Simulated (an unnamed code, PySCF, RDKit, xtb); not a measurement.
# Solving GaGeSiH4Cl, step by step, part 2 of 3

Given the formula GaGeSiH4Cl and nothing else, which arrangement of the atoms is the most stable in the gas at 298.15 K, and what are its properties?

xtb, the unnamed code and PySCF; isolated molecules. The steps go on from the part before.

**6. Relaxing the best candidates**

6 candidates are relaxed at B3LYP-D3(BJ)/def2-SVP (chosen among the lowest in one piece). The first, c774a:

File input.yaml:

```yaml
crystal:
  periodic: [false, false, false]
  atoms:
    - symbol: Cl
      position_ang: [-0.651935, 0.817837, -1.746671]
    - symbol: Ga
      position_ang: [0.101467, 0.335028, 0.188132]
    - symbol: Ge
      position_ang: [-0.292745, 0.688064, 2.629080]
    - symbol: Si
      position_ang: [-0.982616, -1.644676, 2.664914]
    - symbol: H
      position_ang: [-1.807478, -2.121274, 1.532643]
    - symbol: H
      position_ang: [0.181426, -2.556831, 2.675011]
    - symbol: H
      position_ang: [-1.749351, -1.980800, 3.874817]
    - symbol: H
      position_ang: [-1.730914, 1.077293, 1.959833]
basis:
  gaussian:
    orbitals: def2-SVP
total_charge: 0
hamiltonian:
  xc: {name: B3LYP}
  dispersion: d3bj
scf:
  lower_state_search: off
relax:
  f_tol: 0.003
```

Launch:

```
$ dft run input.yaml --threads 2 --pin off --max-ram 4350MiB --events-out events.jsonl --progress --plain --runs-dir runs
```

Standard output, shortened:

```text
Warning: RAYON_NUM_THREADS=2 ignored (pool sized by the plan → 2); use --threads N
[...]
Functional definition: B3LYP
  name "B3LYP"
[...]
1230 factors; integrals over basis functions are off by at most 3.0e-4 eV
[...]
mean field -129346.14593880 eV, -4753.3831892841 hartree, gradient 4.9e-6 eV, S^2 0.000000; 0 other end points of the search recorded, 0 dependent functions left out
[...]
Atom 4 at    -1.896838    -2.119881     1.479436 Å, force    -0.000200    -0.000114    -0.000151 eV/Å
Atom 5 at     0.224460    -2.574258     2.521561 Å, force     0.000136    -0.000041     0.000066 eV/Å
Atom 6 at    -1.680311    -1.935807     3.867105 Å, force    -0.000282    -0.000214     0.000199 eV/Å
Atom 7 at    -1.729774     1.175121     2.198058 Å, force    -0.000484    -0.000115     0.000012 eV/Å
Dipole moment:     0.103757     0.121770    -0.066361 e Å
Checks for a lower state left out: stability, starts, cluster_reference, orbital_swaps, neighbouring_geometries, increment
```

It took 81 s on 2 threads of Intel Xeon Platinum 8259CL at 2.50GHz (Skylake/Cascade Lake), shared host; peak memory 0.32 GiB.

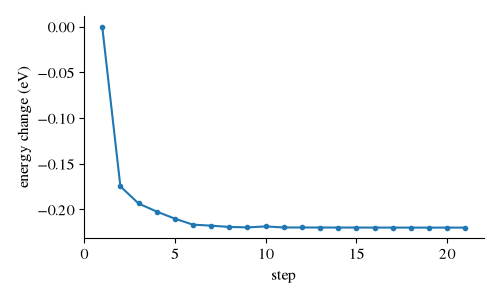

Energy along the run, all evaluated steps.

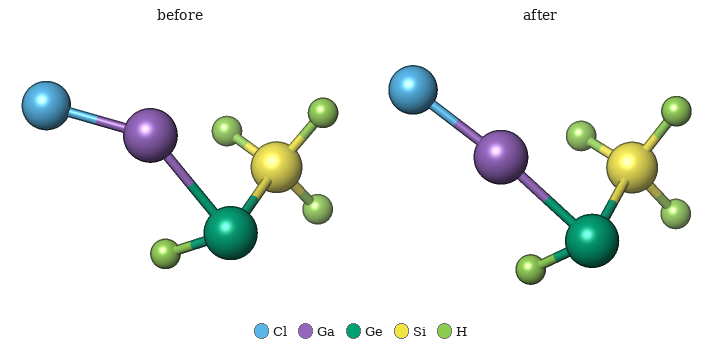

Before and after, at one scale.

After the run. Bond lengths: Cl1–Ga2 2.170 Å, Ga2–Ge3 2.429 Å, Ge3–Si4 2.505 Å, Si4–H5 1.497 Å, Si4–H6 1.495 Å, Si4–H7 1.496 Å, Ge3–H8 1.623 Å. Angles: Cl1–Ga2–Ge3 173.2°, Ga2–Ge3–Si4 83.5°, Ga2–Ge3–H8 73.8°, Si4–Ge3–H8 89.8°, Ge3–Si4–H5 119.8°, Ge3–Si4–H6 110.2°, Ge3–Si4–H7 104.4°, H5–Si4–H6 107.1°, H5–Si4–H7 106.9°, H6–Si4–H7 107.9°.

**7. After refinement**

```
label     spin  r2SCAN-D4/def2-SVP (kcal/mol)  B3LYP-D3(BJ)/def2-SVP, relaxed (kcal/mol)  time                                   note
 c386  singlet                            5.3                                        0.0  70 s                                       
c189a  singlet                            6.3                                        2.7  53 s  rearranged to [SiH3][GeH]1[Cl][Ga]1 ‡
c774a  singlet                            0.0                                        4.5  81 s                                       
 c066  singlet                           14.2                                        6.4  54 s  rearranged to [Cl][SiH2][GeH2].[Ga] ‡
c736a  singlet                            5.4                                       13.4  60 s                                       
c927a  singlet                            8.7                                       15.2  90 s   rearranged to [Cl][SiH2][GeH][GaH] ‡
```

‡ marks the bonded skeleton alone, with all bonds drawn single: no Lewis structure was assigned that passes a check against the bond lengths.

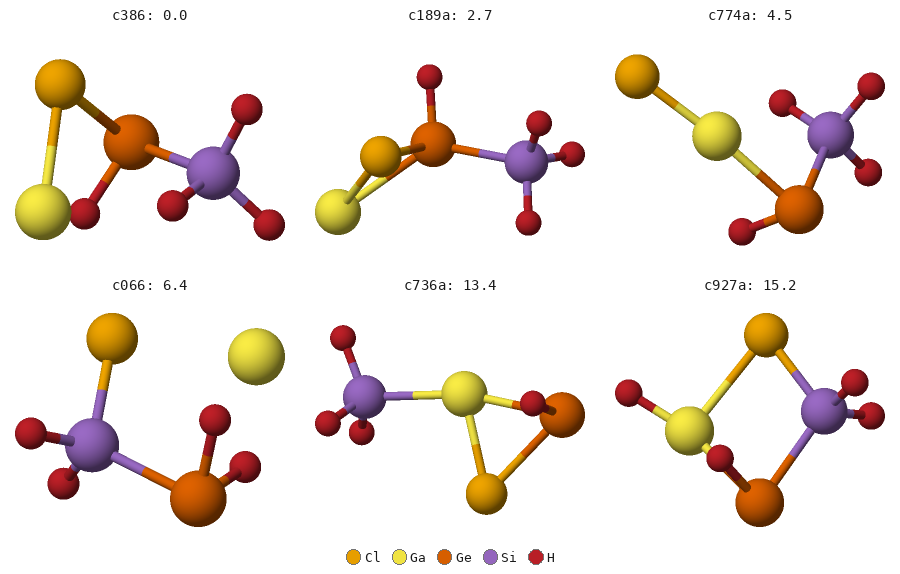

The relaxed structures, with energies at B3LYP-D3(BJ)/def2-SVP in kcal/mol.

**8. Are they minima? Harmonic frequencies**

The lowest few in one piece go on as finalists (c736a, c927a drop out). Harmonic vibrations at B3LYP-D3(BJ)/def2-SVP test each finalist and give the zero-point energy and the thermal terms. The first, c386:

File input.yaml:

```yaml
crystal:
  periodic: [false, false, false]
  atoms:
    - {symbol: Cl, position_ang: [-2.135949, 0.261060, -0.048636]}
    - {symbol: Ga, position_ang: [-1.206947, -1.884404, 0.900925]}
    - {symbol: Ge, position_ang: [-0.763538, -0.536479, -1.947186]}
    - {symbol: Si, position_ang: [1.197469, 0.003411, -0.511009]}
    - {symbol: H, position_ang: [-0.855616, -2.028743, -1.191876]}
    - {symbol: H, position_ang: [1.307262, 1.472143, -0.265645]}
    - {symbol: H, position_ang: [2.515127, -0.504800, -1.008249]}
    - {symbol: H, position_ang: [1.011433, -0.610488, 0.867025]}
basis:
  gaussian:
    orbitals: def2-SVP
hamiltonian:
  xc: {name: B3LYP}
  dispersion: d3bj
scf:
  lower_state_search: off
phonons: {}
```

Launch:

```
$ dft run input.yaml --threads 2 --pin off --max-ram 4350MiB --events-out events.jsonl --progress --plain --runs-dir runs
```

Standard output, shortened:

```text
Warning: RAYON_NUM_THREADS=2 ignored (pool sized by the plan → 2); use --threads N
[... 2 set-up lines as earlier in the session ...]
[...]
1236 factors; integrals over basis functions are off by at most 4.2e-4 eV
[...]
mean field -129346.43423869 eV, -4753.3937841096 hartree, gradient 4.7e-6 eV, S^2 0.000000; 0 other end points of the search recorded, 0 dependent functions left out
[...]
Atom 6 at     2.515127    -0.504800    -1.008249 Å, force     0.000611    -0.000198     0.000499 eV/Å
Atom 7 at     1.011433    -0.610488     0.867025 Å, force     0.000398     0.000051    -0.000603 eV/Å
Dipole moment:     0.011162    -0.390792     0.193223 e Å
Vibrations: 73.76 100.01 134.48 185.34 214.47 268.30 302.97 369.31 456.41 653.84 773.84 885.02 937.27 942.33 1539.36 2040.04 2189.31 2215.36 cm⁻¹, zero-point energy 0.885335 eV
Checks for a lower state left out: stability, starts, cluster_reference, orbital_swaps, neighbouring_geometries, increment
```

It took 2.6 min on 2 threads of Intel Xeon Platinum 8259CL at 2.50GHz (Skylake/Cascade Lake), shared host; peak memory 0.33 GiB.

**9. Thermal terms of the finalists**

At 298.15 K and 1 atm, ideal gas, rigid rotor and harmonic oscillator:

```
label                   SMILES     spin  point group  lowest mode (cm⁻¹)  zero-point (kcal/mol)  G − E (kcal/mol)
 c386    [SiH3][GeH][Cl][Ga] ‡  singlet           C1                  74                   20.4              -1.8
c189a  [SiH3][GeH]1[Cl][Ga]1 ‡  singlet           C1                  46                   21.0              -1.8
c774a    [SiH3][GeH][Ga][Cl] ‡  singlet           C1                  26                   20.5              -3.1
 c066  [Cl][SiH2][GeH2].[Ga] ‡  singlet           Cs                  59                   20.3              -1.5
```

Chiral structures get −RT ln 2 for their mirror image.

‡ marks the bonded skeleton alone, with all bonds drawn single: no Lewis structure was assigned that passes a check against the bond lengths.

**10. Last filter: a higher level**

Single points at CCSD(T)/def2-SVP + MP2/def2-TZVPP - MP2/def2-SVP on the refined geometries decide the order.

c386, CCSD(T)/def2-SVP:

input.yaml, as its differences from that of step 8:

```diff
@@ -14,7 +14,4 @@
     orbitals: def2-SVP
-hamiltonian:
-  xc: {name: B3LYP}
-  dispersion: d3bj
-scf:
-  lower_state_search: off
-phonons: {}
+correlation:
+  method: ccsd_t
+  frozen_orbitals: {Cl: 5, Ge: 9, Si: 5, Ga: 9, H: 0}
```

Launch:

```
$ dft run input.yaml --threads 2 --pin off --max-ram 4350MiB --events-out events.jsonl --progress --plain --runs-dir runs
```

Standard output, shortened:

```text
Warning: RAYON_NUM_THREADS=2 ignored (pool sized by the plan → 2); use --threads N
Functional definition: HF
  name "HF"
[...]
1167 factors; integrals over basis functions are off by at most 1.1e-3 eV
[...]
mean field -129217.69869707 eV, -4748.6628402155 hartree, gradient 5.3e-6 eV, S^2 0.000000; 0 other end points of the search recorded, 0 dependent functions left out
28 core orbitals not correlated: weight in the atoms' cores, before any rotation towards them, 1.000 or more for the frozen orbitals, at most 0.000 for the correlated occupied ones
reference -129217.69869707 eV, -4748.6628402155 hartree; 21, 21 occupied and 71, 71 virtual orbitals, 1167 factors
second order -17.86439689 eV of doubles, -0.00000000 eV of singles
cycle   1  -18.06838559 eV  change   -2.0e-1 eV  update   1.2e-1
[...]
cycle   9  -18.85140155 eV  change   -2.0e-5 eV  update   3.5e-5
perturbative correction -0.63365152 eV, -0.0232862638 hartree
Total energy: -129237.18375014 eV, -4749.3789027084 hartree
```

Wall time 14 s (2 threads of Intel Xeon Platinum 8259CL at 2.50GHz (Skylake/Cascade Lake), shared host); peak memory 0.56 GiB.

**11. c386 at MP2/def2-TZVPP**

File input.yaml:

```yaml
crystal:
  periodic: [false, false, false]
  atoms:
    - symbol: Cl
      position_ang: [-2.135949, 0.261060, -0.048636]
    - symbol: Ga
      position_ang: [-1.206947, -1.884404, 0.900925]
    - symbol: Ge
      position_ang: [-0.763538, -0.536479, -1.947186]
    - symbol: Si
      position_ang: [1.197469, 0.003411, -0.511009]
    - symbol: H
      position_ang: [-0.855616, -2.028743, -1.191876]
    - symbol: H
      position_ang: [1.307262, 1.472143, -0.265645]
    - symbol: H
      position_ang: [2.515127, -0.504800, -1.008249]
    - symbol: H
      position_ang: [1.011433, -0.610488, 0.867025]
basis:
  gaussian:
    orbitals: def2-TZVPP
correlation:
  method: mp2
  frozen_orbitals: {Cl: 5, Ge: 9, Si: 5, Ga: 9, H: 0}
```

Launch:

```
$ dft run input.yaml --threads 2 --pin off --max-ram 4350MiB --events-out events.jsonl --progress --plain --runs-dir runs
```

Standard output, shortened:

```text
Warning: RAYON_NUM_THREADS=2 ignored (pool sized by the plan → 2); use --threads N
[... 2 set-up lines as earlier in the session ...]
[...]
1443 factors; integrals over basis functions are off by at most 9.4e-4 eV
[...]
mean field -129238.74373802 eV, -4749.4362312054 hartree, gradient 2.4e-6 eV, S^2 0.000000; 0 other end points of the search recorded, 0 dependent functions left out
28 core orbitals not correlated: weight in the atoms' cores, before any rotation towards them, 1.000 or more for the frozen orbitals, at most 0.000 for the correlated occupied ones
reference -129238.74373802 eV, -4749.4362312054 hartree; 21, 21 occupied and 187, 187 virtual orbitals, 1443 factors
second order -21.15031748 eV of doubles, -0.00000000 eV of singles
Total energy: -129259.89405550 eV, -4750.2134910365 hartree
```

Run time: 11 s. Hardware: 2 threads of Intel Xeon Platinum 8259CL at 2.50GHz (Skylake/Cascade Lake), shared host; peak memory 0.67 GiB.

**12. c189a at CCSD(T)/def2-SVP**

File input.yaml:

```yaml
basis:
  gaussian: {orbitals: def2-SVP}
crystal:
  periodic: [false, false, false]
  atoms:
    - symbol: Cl
      position_ang: [-0.091331, 2.695154, -0.893427]
    - symbol: Ga
      position_ang: [2.463841, 2.464770, -0.632384]
    - symbol: Ge
      position_ang: [0.605114, 0.761805, 0.406405]
    - symbol: Si
      position_ang: [-0.830535, -0.793679, -0.775516]
    - symbol: H
      position_ang: [-0.712807, -2.149390, -0.153659]
    - symbol: H
      position_ang: [-2.265638, -0.383986, -0.763025]
    - symbol: H
      position_ang: [-0.368780, -0.890418, -2.192492]
    - symbol: H
      position_ang: [-0.208779, 1.103724, 1.704629]
correlation: {method: ccsd_t, frozen_orbitals: {Cl: 5, Ge: 9, Si: 5, Ga: 9, H: 0}}
```

Launch:

```
$ dft run input.yaml --threads 2 --pin off --max-ram 4350MiB --events-out events.jsonl --progress --plain --runs-dir runs
```

Standard output, shortened:

```text
Warning: RAYON_NUM_THREADS=2 ignored (pool sized by the plan → 2); use --threads N
[... 2 set-up lines as earlier in the session ...]
[...]
1165 factors; integrals over basis functions are off by at most 1.4e-3 eV
[...]
mean field -129217.94005962 eV, -4748.6717101254 hartree, gradient 1.7e-6 eV, S^2 0.000000; 0 other end points of the search recorded, 0 dependent functions left out
28 core orbitals not correlated: weight in the atoms' cores, before any rotation towards them, 1.000 or more for the frozen orbitals, at most 0.000 for the correlated occupied ones
reference -129217.94005962 eV, -4748.6717101254 hartree; 21, 21 occupied and 71, 71 virtual orbitals, 1165 factors
second order -17.74581369 eV of doubles, -0.00000000 eV of singles
cycle   1  -17.91766266 eV  change   -1.7e-1 eV  update   1.2e-1
[...]
cycle   9  -18.70526318 eV  change   -3.7e-5 eV  update   4.4e-5
perturbative correction -0.61295758 eV, -0.0225257755 hartree
Total energy: -129237.25828038 eV, -4749.3816416441 hartree
```

Run time: 15 s. Hardware: 2 threads of Intel Xeon Platinum 8259CL at 2.50GHz (Skylake/Cascade Lake), shared host; peak memory 0.56 GiB.

**13. Free energies and the winner**

Energies in kcal/mol from c774a; G adds the thermal terms to the CCSD(T)/def2-SVP + MP2/def2-TZVPP - MP2/def2-SVP energy.

```
label                   SMILES     spin  B3LYP-D3(BJ)/def2-SVP  HF/def2-SVP  MP2/def2-SVP  CCSD(T)/def2-SVP + MP2/def2-TZVPP - MP2/def2-SVP    G  share at equilibrium     T1
c774a    [SiH3][GeH][Ga][Cl] ‡  singlet                    0.0          0.0           0.0                                               0.0  0.0                96.7 %  0.014
c189a  [SiH3][GeH]1[Cl][Ga]1 ‡  singlet                   -1.8         -4.6           3.9                                               0.9  2.2                 2.5 %  0.013
 c386    [SiH3][GeH][Cl][Ga] ‡  singlet                   -4.5          1.0           6.8                                               1.6  2.8                 0.8 %  0.013
 c066  [Cl][SiH2][GeH2].[Ga] ‡  singlet                    1.9          7.7          11.2                                               5.6  7.2               < 0.1 %  0.012
```

‡ marks the bonded skeleton alone, with all bonds drawn single: no Lewis structure was assigned that passes a check against the bond lengths.

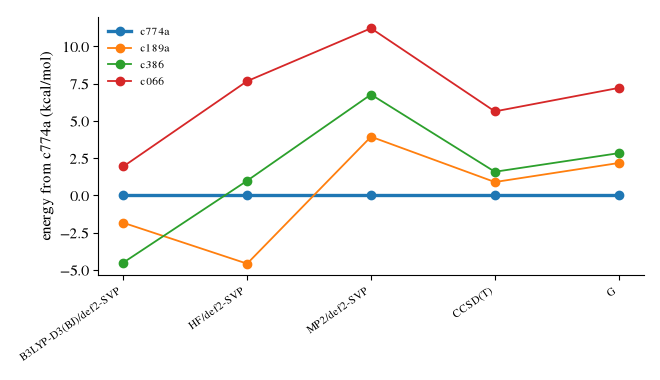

The finalists at each level, measured from c774a.

Lowest found: c774a, `[SiH3][GeH][Ga][Cl]` ‡, a singlet of point group C1. Bond lengths: Cl1–Ga2 2.170 Å, Ga2–Ge3 2.429 Å, Ge3–Si4 2.505 Å, Si4–H5 1.497 Å, Si4–H6 1.495 Å, Si4–H7 1.496 Å, Ge3–H8 1.623 Å. Angles: Cl1–Ga2–Ge3 173.2°, Ga2–Ge3–Si4 83.5°, Ga2–Ge3–H8 73.8°, Si4–Ge3–H8 89.8°, Ge3–Si4–H5 119.8°, Ge3–Si4–H6 110.2°, Ge3–Si4–H7 104.4°, H5–Si4–H6 107.1°, H5–Si4–H7 106.9°, H6–Si4–H7 107.9°.

```xyz
8

Cl   -0.4066    0.4809   -1.8679
Ga   -0.2081    0.5549    0.2916
Ge   -0.2615    0.7155    2.7147
Si   -0.9735   -1.6818    2.5732
H    -1.8968   -2.1199    1.4794
H     0.2245   -2.5743    2.5216
H    -1.6803   -1.9358    3.8671
H    -1.7298    1.1751    2.1981
```

‡ marks the bonded skeleton alone, with all bonds drawn single: no Lewis structure was assigned that passes a check against the bond lengths.

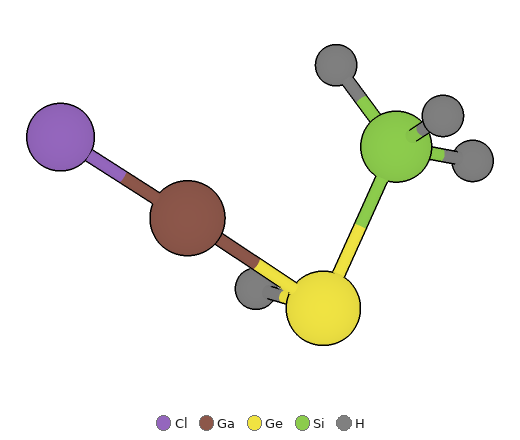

The lowest structure found, seen from a chosen angle (chlorine purple, gallium brown, germanium yellow, silicon green, hydrogen grey).

[end of part 2 of 3]
